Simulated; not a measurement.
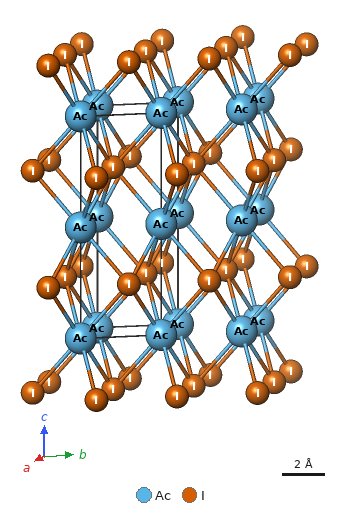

Solid AcI (built on the LaI-type type) (coarse preliminary run), before the relaxation. The picture is a ball-and-stick view of the cell of the calculation, repeated 1 × 2 × 1 with one cell outlined, seen slightly off an axis.

Case: volume 40.579 Å^3/atom.

Level of theory: DFT LDA, scalar-relativistic, plane waves, PAW.

Input file:
```yaml
crystal:
  lattice:
    - [4.1433657989, 0.0, 0.0]
    - [-2.0716828995, 3.588260039, 0.0]
    - [0.0, 0.0, 10.9175447983]
  atoms:
    - { symbol: Ac, position: [0.0, 0.0, 0.0] }
    - { symbol: Ac, position: [0.0, 0.0, 0.5] }
    - { symbol: I, position: [0.3333333333, 0.6666666667, 0.25] }
    - { symbol: I, position: [0.6666666667, 0.3333333333, 0.75] }
basis:
  ecutwfc: 600
  ecutrho_ratio: 5
kpoints:
  mp_grid: { grid: [6, 6, 2] }
hamiltonian:
  xc: lda
scf:
  occupations: { method: gaussian, width: 0.05 }
output:
  forces: true
  stress: true
  eigenvalues: true
relax:
  f_tol: 0.04
  max_steps: 40
  cell: { stress_tol: 0.4, fix: [volume] }
```

Command:
```bash
dft run input.yaml --threads 4 --pin off --max-ram 4096MiB --backend cpu --events-out ev --progress --plain --runs-dir out
```

**Predict the outcome.**

The atoms keep their places relative to the cell (all moves are under 0.005 Å). The drawn cell changes at constant volume: a = b 4.143 → 4.165 Å (+0.5 %), c 10.918 → 10.806 Å (−1.0 %). Among the contacts that change: Ac1–I3 3.629 → 3.617 Å. The space group stays P6_3/mmc (No. 194). The energy falls by 1.4 meV per atom in 1 accepted move (2 points after the start). All forces vanish by symmetry, so only the cell relaxes. Pressure: −4.88 GPa at the start and −4.99 GPa at the end. At 1 point the geometry stayed and the basis and grid were re-selected for the new cell (energy shift of less than 0.05 meV per atom at most each time).

Step by step:

| step | E − E(0), meV/atom | pressure, GPa | note |
| --- | --- | --- | --- |
| 0 | 0.00 | -4.88 |  |
| 1 | -1.39 | -4.99 |  |
| 2 | -1.39 | -4.99 | same geometry, new basis |

Final geometry:

```
CELL_PARAMETERS angstrom
4.16467 0.00000 0.00000
-2.08234 3.60671 0.00000
0.00000 0.00000 10.80612
ATOMIC_POSITIONS crystal
Ac 0.00000 0.00000 0.00000
Ac 0.00000 0.00000 0.50000
I 0.33333 0.66667 0.25000
I 0.66667 0.33333 0.75000
```

After the run, drawn alike:

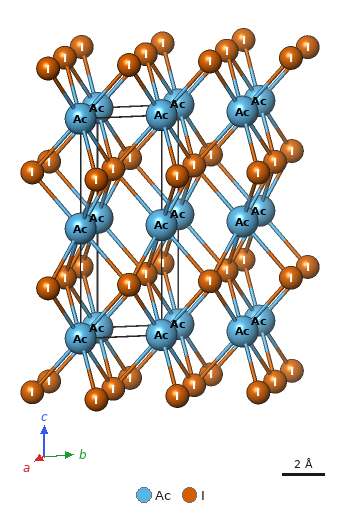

The LDA fixed-volume relaxation behind this (4 atoms in its input) took 27 s of wall time on 4 threads of Arm Neoverse N1. The host was shared with other jobs. The program was a development build.
